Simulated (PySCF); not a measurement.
**C$_{5}$H$_{7}$F$_{2}$NSi: NMR shielding calculation**

C$_{5}$H$_{7}$F$_{2}$NSi, SMILES C#C[Si@H](C(F)F)N1CC1, computed with GIAO PBE0/pcSseg-1 NMR shielding, non-relativistic, IEF-PCM benzene (PySCF 2.14.0).

The geometry comes from this level: GFN2-xTB. Figures and captions count atoms from 1; the log counts them from 0 in places.

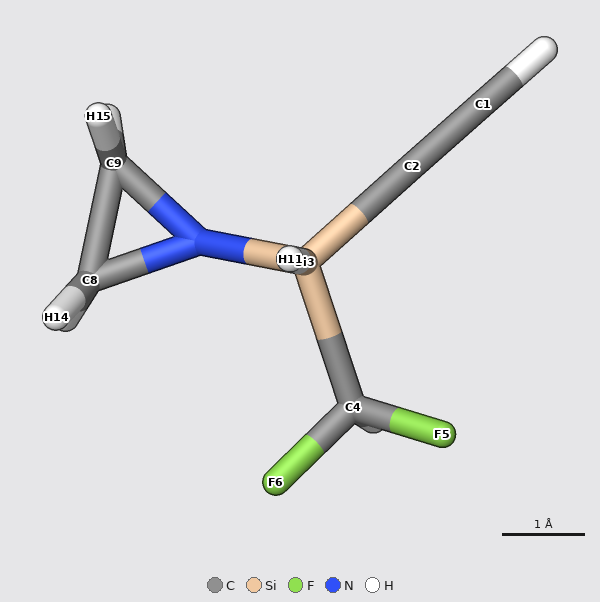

Fig. 1: The structure as given in the input (stick view, seen at a tilt; atoms are numbered from 1 in the order of the input). Bond lengths as drawn: C–C 1.20 to 1.48 Å, C–F 1.36 to 1.37 Å, C–H 1.05 to 1.10 Å, C–N 1.43 Å, C–Si 1.85 to 1.93 Å, H–Si 1.47 Å and N–Si 1.71 Å.

The input
```
{"job": {"kind": "nmr", "xc": "PBE0", "basis": "pcSseg-1", "solvent": "benzene", "pop": false}, "charge": 0, "multiplicity": 1}
C      1.871839     2.707528    -0.212737
C      1.353601     1.688655     0.158507
Si     0.583816     0.132147     0.787001
C      1.673129    -1.351047     0.189143
F      2.909928    -1.300422     0.759883
F      1.135347    -2.544238     0.580860
N     -0.854154    -0.065328    -0.117842
C     -1.967667    -0.964758    -0.017024
C     -2.164638     0.496720     0.018865
H      2.324029     3.595327    -0.551285
H      0.578353     0.101552     2.255216
H      1.826096    -1.414269    -0.896292
H     -2.208179    -1.506811    -0.923227
H     -2.092992    -1.540264     0.891793
H     -2.426836     0.973896     0.955640
H     -2.549271     1.000255    -0.859109
```

The first line tells a small driver script what to run in PySCF; the rest is the geometry in Å.

Launched with:
```bash
OMP_NUM_THREADS=1 python <driver script> task.json out
```

What the program printed
```
coarse grid: 14632 points
cycle   1  E = -737.7567968781  dE =  1.261e+00  |g| = 7.329e-01  |ddm| = 3.718e+00
cycle   2  E = -737.6864494233  dE =  7.035e-02  |g| = 9.993e-01  |ddm| = 1.149e+00
cycle   3  E = -737.8553325593  dE = -1.689e-01  |g| = 7.894e-02  |ddm| = 6.346e-01
cycle   4  E = -737.8563509621  dE = -1.018e-03  |g| = 3.293e-02  |ddm| = 8.220e-02
cycle   5  E = -737.8565704156  dE = -2.195e-04  |g| = 1.514e-02  |ddm| = 3.880e-02
cycle   6  E = -737.8566192226  dE = -4.881e-05  |g| = 5.428e-03  |ddm| = 1.287e-02
cycle   7  E = -737.8566261792  dE = -6.957e-06  |g| = 1.198e-03  |ddm| = 4.097e-03
final grid: 139776 points
cycle   8  E = -737.9215089214  dE = -4.468e-05  |g| = 7.549e-03  |ddm| = 2.884e-02
cycle   9  E = -737.9215030716  dE =  5.850e-06  |g| = 9.490e-03  |ddm| = 1.335e-02
cycle  10  E = -737.9215220553  dE = -1.898e-05  |g| = 1.404e-03  |ddm| = 7.064e-03
cycle  11  E = -737.9215224063  dE = -3.510e-07  |g| = 5.607e-04  |ddm| = 1.200e-03
cycle  12  E = -737.9215224792  dE = -7.294e-08  |g| = 1.849e-04  |ddm| = 4.698e-04
cycle  13  E = -737.9215224861  dE = -6.906e-09  |g| = 4.208e-05  |ddm| = 1.280e-04
cycle  14  E = -737.9215224865  dE = -3.481e-10  |g| = 1.207e-05  |ddm| = 4.645e-05
```

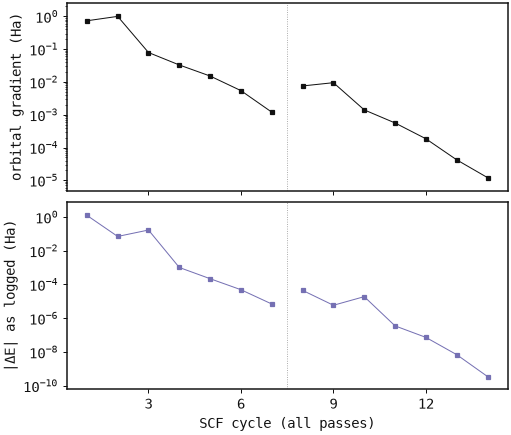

Fig. 2: Convergence of the self-consistent field: orbital gradient and size of the energy change against the SCF cycle. The dotted line marks the change from a coarse to the final integration grid. The first 7 cycles use a coarse grid, the final grid takes over at cycle 8, and the field converges after 14 cycles in all.

```
converged SCF energy = -737.9215224865

GIAO shielding tensors (ppm)
atom      isotropic    diamagn.    paramagn.     s11        s22        s33       span
  0 C       82.668     260.836    -178.168     -7.086      1.927    253.163    260.249
  1 C      100.502     260.242    -159.740      2.907      9.952    288.648    285.740
  2 Si     396.732     881.289    -484.557    357.901    385.460    446.836     88.934
  3 C       58.849     250.574    -191.725     40.650     63.832     72.064     31.414
  4 F      330.279     471.230    -140.952    197.310    327.477    466.049    268.739
  5 F      330.204     474.055    -143.850    202.056    327.618    460.939    258.883
  6 N      258.775     324.690     -65.915    174.709    299.180    302.436    127.726
  7 C      163.721     250.463     -86.741    121.647    168.357    201.161     79.514
  8 C      164.780     250.579     -85.799    121.565    168.164    204.612     83.047
  9 H       29.541      33.242      -3.701     24.136     24.510     39.978     15.843
 10 H       26.982      28.327      -1.345     24.215     24.623     32.109      7.894
 11 H       25.093      29.918      -4.825     23.616     25.124     26.537      2.921
 12 H       29.595      29.710      -0.116     23.697     25.758     39.329     15.633
 13 H       29.710      29.511       0.198     24.235     27.163     37.731     13.496
 14 H       29.801      29.336       0.466     24.005     27.307     38.093     14.088
 15 H       29.600      29.569       0.030     23.515     25.839     39.445     15.930
```

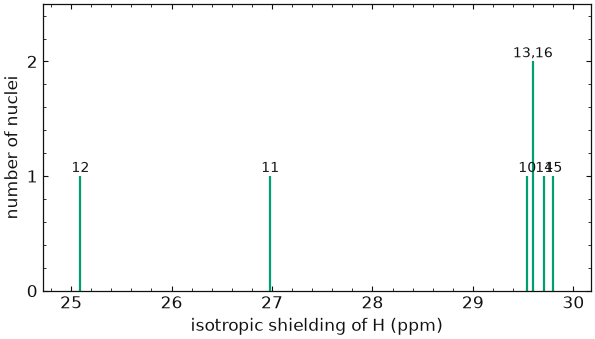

Fig. 3: Isotropic shieldings of the hydrogen nuclei in this fixed geometry, labelled by atom number; shielding grows to the right, so chemical shift grows to the left. The least shielded is H12 (25.1 ppm), the most shielded H15 (29.8 ppm).

Results in brief

```tsv
quantity	value
outcome	converged
total energy	−737.921522 hartree
HOMO	−7.21 eV
LUMO	−0.36 eV
dipole moment	3.25 D
isotropic shielding, C	58.8 to 164.8 ppm
isotropic shielding, Si	396.7 ppm
isotropic shielding, F	330.2 to 330.3 ppm
isotropic shielding, N	258.8 ppm
isotropic shielding, H	25.1 to 29.8 ppm
hardware	1 CPU thread, shared host
wall time	33 s
peak memory	0.97 GiB
```

Hardware used: one thread of Arm Neoverse V2. The machine was shared with other jobs.
